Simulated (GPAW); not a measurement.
# Band structure of CaI₂

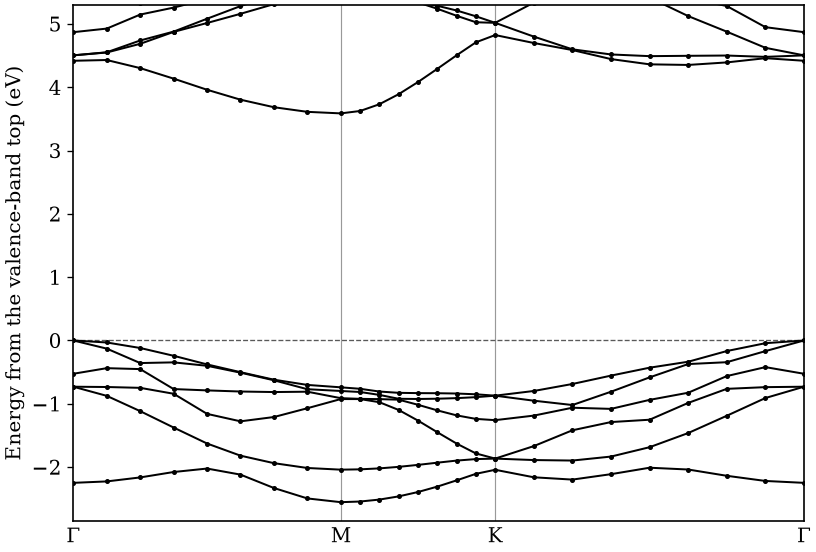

A single layer of CaI₂ with a hexagonal cell, 3.5 Å from its lowest to its highest nuclei, with a = 4.362 Å in the plane. The bands below were computed with LDA in GPAW (a plane-wave cutoff of 450 eV). Dots are the computed points. Zero is the top of the valence band.

On the lines shown, the highest filled state is at Γ, the lowest empty one at M. The gap between them is 3.59 eV and indirect; the smallest vertical gap is 4.30 eV, between M and Γ (about 25 % of the way from M). The uppermost set of filled bands, six in number, spans 2.6 eV on these lines. LDA as a rule gives too small a gap, so the measured one is probably larger. Spin–orbit coupling is left out.

```
point  highest filled (eV)  lowest empty (eV)  difference (eV)
    Γ                 0.00               4.42             4.42
    M                −0.74               3.59             4.33
    K                −0.87               4.83             5.70
```

Wall times in the study that this comes from, which may hold more runs than are used here (GPAW, LDA, CaI2, 3 atoms, cutoff 450 eV), all on 8 MPI ranks of Arm Neoverse V1, shared host:

| run | k-mesh | wall time |
| --- | --- | --- |
| SCF | 9×9×1 | 8.2 s |
| bands | – | 11 s |

Each time is that of one step. Some steps read the files of earlier runs, which need not all be listed here.
